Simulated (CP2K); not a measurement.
# Core excitations of tetrafluoroethylene at the F K edge

Tetrafluoroethylene (C₂F₄) as a free molecule: its F 1s excitations, computed by linear-response time-dependent DFT in CP2K (PBE with 45 % exact exchange, aug-cc-pVDZ basis) at a relaxed geometry; the core level is corrected by the GW2X method. Each line is drawn as a Gaussian of 0.5 eV full width. The dashed line marks the ionisation threshold.

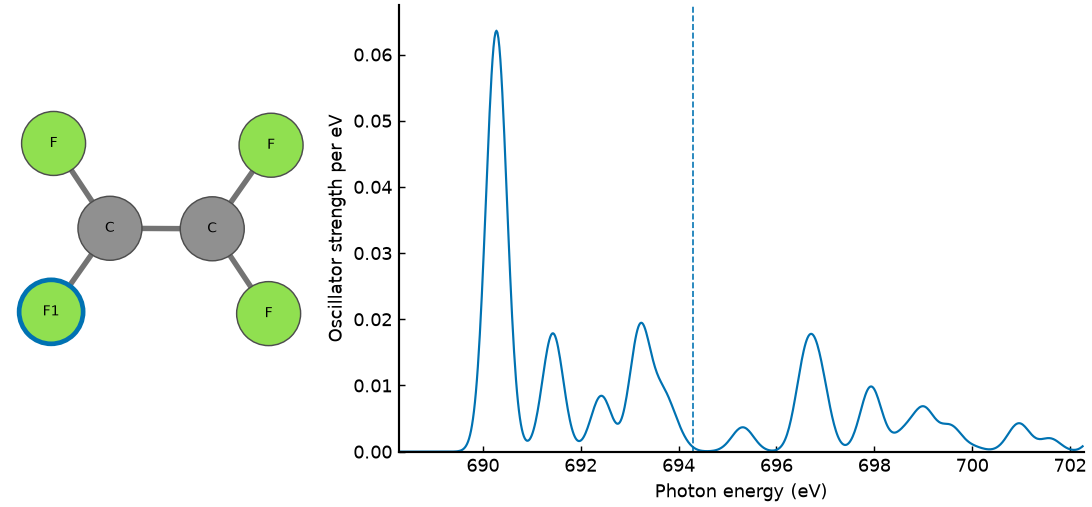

The first maximum lies at 690.3 eV, 4.0 eV below the threshold at 694.3 eV. F1 stands for four atoms with the same bonds; the curves are for one atom. Measured lines are widened by vibrations, which aren't included, and lines and thresholds may lie up to about 3 eV away. Lines above the threshold stand for a continuum and depend on the basis set.

Run time: 12 s on 2 threads of Arm Neoverse V1, shared host (CP2K, core-level spectrum, PBEh(45%), all-electron, C2F4, 6 atoms, basis aug-cc-pVDZ).
